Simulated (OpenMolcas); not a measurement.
**C3H8O2 (dimethoxymethane), step by step**

Aim: the energy (HF/ANO-S-VDZP), then the energy (CASSCF(2,2)/ANO-S-VDZP), then the energy (CASPT2(2,2)/ANO-S-VDZP) of C3H8O2 (dimethoxymethane). 

Program for the calculation: OpenMolcas 26.06.

### Step 1. The structure to begin with

C3H8O2 has 13 atoms, charge 0, and is taken as a singlet. As SMILES, `COCOC`. The coordinates come from a PBE0-D4/def2-TZVP relaxation. This is one conformer, not always the lowest.

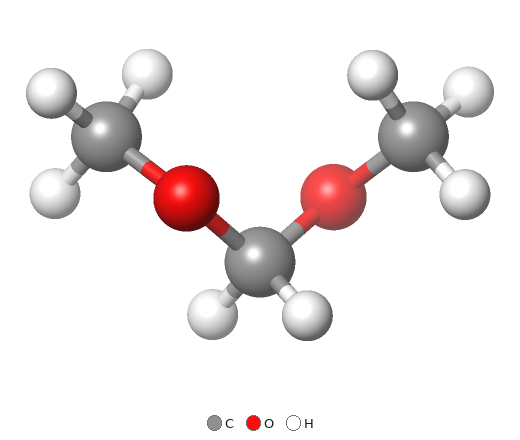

Viewed from a chosen angle; carbon grey, oxygen red, hydrogen white.

### Step 2. The energy at HF/ANO-S-VDZP (RICD fitting) (run 1)

File step1.input:

```
>>> EXPORT MOLCAS_PRINT=2

&GATEWAY
 Coord
 13
 bohr
 C     -1.93583544    -1.49156083     2.55075232
 O      0.49548619    -0.48244708     2.15372086
 C      1.53332378    -1.16180362    -0.16516206
 O      0.29120680    -0.11772994    -2.23479011
 C      0.56011482     2.52599691    -2.39541684
 H     -2.53147712    -0.91727306     4.43632105
 H     -1.90389907    -3.56440142     2.45324245
 H     -3.29473750    -0.78688196     1.15972492
 H      1.43959336    -3.21518003    -0.44314078
 H      3.50770963    -0.53025715    -0.09316350
 H     -0.40477934     3.13184311    -4.11053227
 H      2.56114582     3.06211221    -2.51938287
 H     -0.27892358     3.48200936    -0.76439422
 Basis
 ANO-S-VDZP
 Group
 NoSym
 RICD

&SEWARD

&SCF
 PrOrbitals
 1 1
```

Run with:

```
$ export MOLCAS_MEM=1860
$ pymolcas step1.input > step1.log
```

What it wrote:

```text
--- Start Module: gateway ---
[...]
--- Stop Module: gateway /rc=_RC_ALL_IS_WELL_ ---
--- Start Module: seward ---
[...]
      Basis functions          110
--- Stop Module: seward /rc=_RC_ALL_IS_WELL_ ---
[...]
--- Start Module: scf ---
[...]
       Convergence after  11 Iterations
[...]
::    Total SCF energy                               -268.0183271634
[...]
      Total spin, S                                     0.0000000000
[...]
      Total electronic charge=   42.000000
      Total            charge=   -0.000000
[...]
      Dipole Moment (debye):
      Origin of the operator (angstrom)=    0.0944   -0.0728   -0.0090
                   X= -1.6914E-01               Y=  1.2793E-01               Z=  1.8569E-02           Total=  2.1289E-01
      Quadrupole Moment (debye*angstrom):
[...]
--- Stop Module: scf /rc=_RC_ALL_IS_WELL_ ---
[...]
```

Wall time 5.1 s (1 thread of Intel Xeon Platinum 8488C (Sapphire Rapids), shared host); peak memory 0.079 GiB.

### Step 3. The energy at CASSCF(2,2)/ANO-S-VDZP (RICD fitting) (run 2)

File step2.input:

```
* C3H8O2 CASSCF

&GATEWAY
 Coord
 13
 bohr
 C     -1.93583544    -1.49156083     2.55075232
 O      0.49548619    -0.48244708     2.15372086
 C      1.53332378    -1.16180362    -0.16516206
 O      0.29120680    -0.11772994    -2.23479011
 C      0.56011482     2.52599691    -2.39541684
 H     -2.53147712    -0.91727306     4.43632105
 H     -1.90389907    -3.56440142     2.45324245
 H     -3.29473750    -0.78688196     1.15972492
 H      1.43959336    -3.21518003    -0.44314078
 H      3.50770963    -0.53025715    -0.09316350
 H     -0.40477934     3.13184311    -4.11053227
 H      2.56114582     3.06211221    -2.51938287
 H     -0.27892358     3.48200936    -0.76439422
 Basis=ANO-S-VDZP
 Group=NoSym
 RICD

&SEWARD

&RASSCF
 FileOrb=$CurrDir/step1.ScfOrb
 Spin=1
 Nactel=2 0 0
 Inactive=20
 Ras2=2
 OrbListing=Nothing
 OrbAppear=Compact
```

Run with:

```
$ export MOLCAS_MEM=1860
$ pymolcas step2.input > step2.log
```

What it wrote:

```text
--- Start Module: gateway ---
[...]
--- Stop Module: gateway /rc=_RC_ALL_IS_WELL_ ---
--- Start Module: seward ---
[...]
      Basis functions          110
--- Stop Module: seward /rc=_RC_ALL_IS_WELL_ ---
[...]
--- Start Module: rasscf ---
[...]
      Number of active orbitals                  2
[...]
      Spin quantum number                      0.0
[...]
      Active orbitals                            2
[...]
      Number of CSFs                             3
[...]
      Number of root(s) required                 1
[...]
      Convergence after 36 iterations
[...]
      printout of CI-coefficients larger than  0.05 for root  1
      energy=    -268.039175
      conf/sym  11     Coeff  Weight
             1  20   0.99506 0.99015
             3  02  -0.09925 0.00985
      Natural orbitals and occupation numbers for root  1
      sym 1:   1.980300   0.019700
      ************************************************************************************************************************
      *                                                    Final results                                                     *
[...]
::    RASSCF root number  1 Total energy:   -268.03917530
[...]
      Total electronic charge=   42.000000
      Total            charge=   -0.000000
[...]
      Dipole Moment (debye):
      Origin of the operator (angstrom)=    0.0944   -0.0728   -0.0090
                   X= -1.9860E-01               Y=  1.8159E-01               Z= -7.2331E-02           Total=  2.7866E-01
      Quadrupole Moment (debye*angstrom):
[...]
--- Stop Module: rasscf /rc=_RC_ALL_IS_WELL_ ---
[...]
```

Run time: 13 s. Hardware: 1 thread of Intel Xeon Platinum 8488C (Sapphire Rapids), shared host; peak memory 0.082 GiB.

### Step 4. The energy at CASPT2(2,2)/ANO-S-VDZP (RICD fitting, ipea shift 0.25 Eh, pt2 variant SS) (run 3)

File step3.input:

```
* C3H8O2 CASPT2
>>> EXPORT MOLCAS_PRINT=2

&gateway
  coord
  13
  bohr
  C     -1.93583544    -1.49156083     2.55075232
  O      0.49548619    -0.48244708     2.15372086
  C      1.53332378    -1.16180362    -0.16516206
  O      0.29120680    -0.11772994    -2.23479011
  C      0.56011482     2.52599691    -2.39541684
  H     -2.53147712    -0.91727306     4.43632105
  H     -1.90389907    -3.56440142     2.45324245
  H     -3.29473750    -0.78688196     1.15972492
  H      1.43959336    -3.21518003    -0.44314078
  H      3.50770963    -0.53025715    -0.09316350
  H     -0.40477934     3.13184311    -4.11053227
  H      2.56114582     3.06211221    -2.51938287
  H     -0.27892358     3.48200936    -0.76439422
  basis=ANO-S-VDZP
  group=NoSym
  ricd

&seward

&rasscf
  fileorb=$CurrDir/step2.RasOrb
  spin=1
  nactel=2 0 0
  inactive=20
  ras2=2
  orblisting=Nothing
  orbappear=Compact

&caspt2
  imaginary=0.2
```

Run with:

```
$ export MOLCAS_MEM=1860
$ pymolcas step3.input > step3.log
```

What it wrote:

```text
--- Start Module: gateway ---
[...]
--- Stop Module: gateway /rc=_RC_ALL_IS_WELL_ ---
[...]
      Basis functions          110
[...]
--- Start Module: rasscf ---
[...]
      Number of active orbitals                  2
[...]
      Spin quantum number                      0.0
[...]
      Active orbitals                            2
[...]
      Number of CSFs                             3
[...]
      Number of root(s) required                 1
[...]
      Convergence after  4 iterations
[...]
      printout of CI-coefficients larger than  0.05 for root  1
      energy=    -268.039175
      conf/sym  11     Coeff  Weight
             1  20   0.99506 0.99015
             3  02  -0.09925 0.00985
      Natural orbitals and occupation numbers for root  1
      sym 1:   1.980300   0.019700
      ************************************************************************************************************************
      *                                                    Final results                                                     *
[...]
::    RASSCF root number  1 Total energy:   -268.03917530
[...]
      Total electronic charge=   42.000000
      Total            charge=   -0.000000
[...]
      Dipole Moment (debye):
      Origin of the operator (angstrom)=    0.0944   -0.0728   -0.0090
                   X= -1.9860E-01               Y=  1.8160E-01               Z= -7.2349E-02           Total=  2.7866E-01
      Quadrupole Moment (debye*angstrom):
[...]
--- Stop Module: rasscf /rc=_RC_ALL_IS_WELL_ ---
[...]
--- Start Module: caspt2 ---
[...]
      E2 (Variational):          -0.7811553447
      Total energy:            -268.8203306472
[...]
      Reference weight:           0.80947
[...]
::    CASPT2 Root  1     Total energy:   -268.82033065
[...]
--- Stop Module: caspt2 /rc=_RC_ALL_IS_WELL_ ---
[...]
```

Wall time 7.2 s (1 thread of Intel Xeon Platinum 8488C (Sapphire Rapids), shared host); peak memory 0.094 GiB.

### Step 5. Summary of results

| quantity | value |
| --- | --- |
| run 1, HF/ANO-S-VDZP: total energy | -268.01833 Eh |
| run 1, HF/ANO-S-VDZP: dipole moment | 0.21 D |
| run 1, HF/ANO-S-VDZP: HOMO energy | -12.12 eV |
| run 1, HF/ANO-S-VDZP: LUMO energy | 3.30 eV |
| run 1, HF/ANO-S-VDZP: HOMO–LUMO gap | 15.41 eV |
| run 2, CASSCF(2,2)/ANO-S-VDZP: total energy | -268.03918 Eh |
| run 2, CASSCF(2,2)/ANO-S-VDZP: dipole moment (CASSCF density) | 0.28 D |
| run 3, CASPT2(2,2)/ANO-S-VDZP: total energy | -268.82033 Eh |
| run 3, CASPT2(2,2)/ANO-S-VDZP: dipole moment (CASSCF density) | 0.28 D |

**Reading.** Mulliken charges (run 2, CASSCF(2,2)/ANO-S-VDZP) run from -0.37 on O2 to +0.18 on C3.
